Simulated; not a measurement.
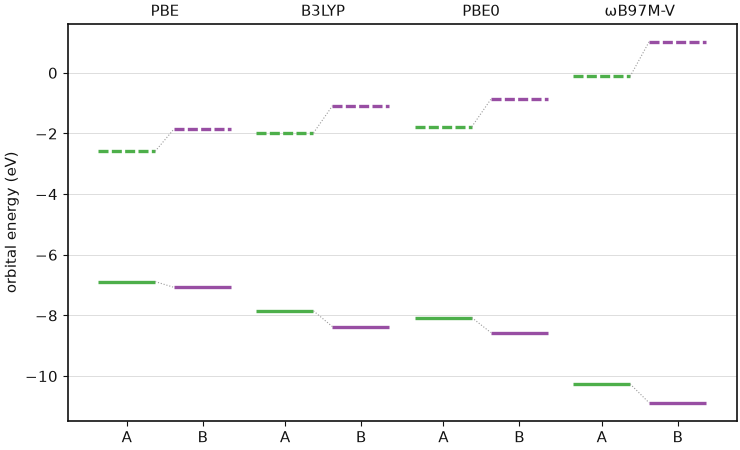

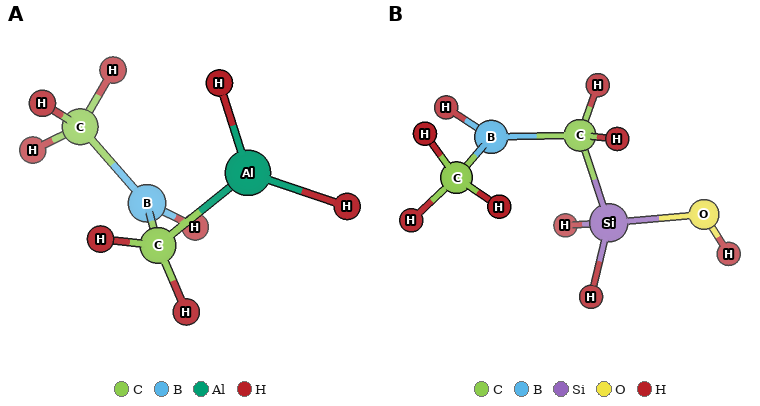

One change: A, C₂H₈AlB (SMILES CB[CH2][AlH2]), becomes B, C₂H₉BOSi (SMILES CBC[SiH2]O). AlH₂ on C is replaced by SiH₃O (bound through Si). HOMO (solid) and LUMO (dashed) computed in def2-TZVPP at PBE0-D4/def2-TZVP geometries, both minima by their frequencies, gas phase. Empty levels above zero depend strongly on the basis.

Question: What does the change do to HOMO and LUMO?

Answer: PBE: the HOMO falls by 0.19 eV, the LUMO rises by 0.74 eV, and the separation goes from 4.30 to 5.23 eV. B3LYP: the HOMO falls by 0.52 eV, the LUMO rises by 0.90 eV, and the separation goes from 5.87 to 7.28 eV. PBE0: the HOMO falls by 0.49 eV, the LUMO rises by 0.90 eV, and the separation goes from 6.29 to 7.69 eV. ωB97M-V: the HOMO falls by 0.62 eV, the LUMO rises by 1.15 eV, and the separation goes from 10.14 to 11.91 eV.

Question: Do the functionals agree on the effect?

Answer: They agree on the direction for both levels; the HOMO shift lies between −0.62 and −0.19 eV and the LUMO shift between 0.74 and 1.15 eV, while the separations themselves differ by up to 6.7 eV between functionals.

Known limits of this run: one conformer of each flexible molecule.
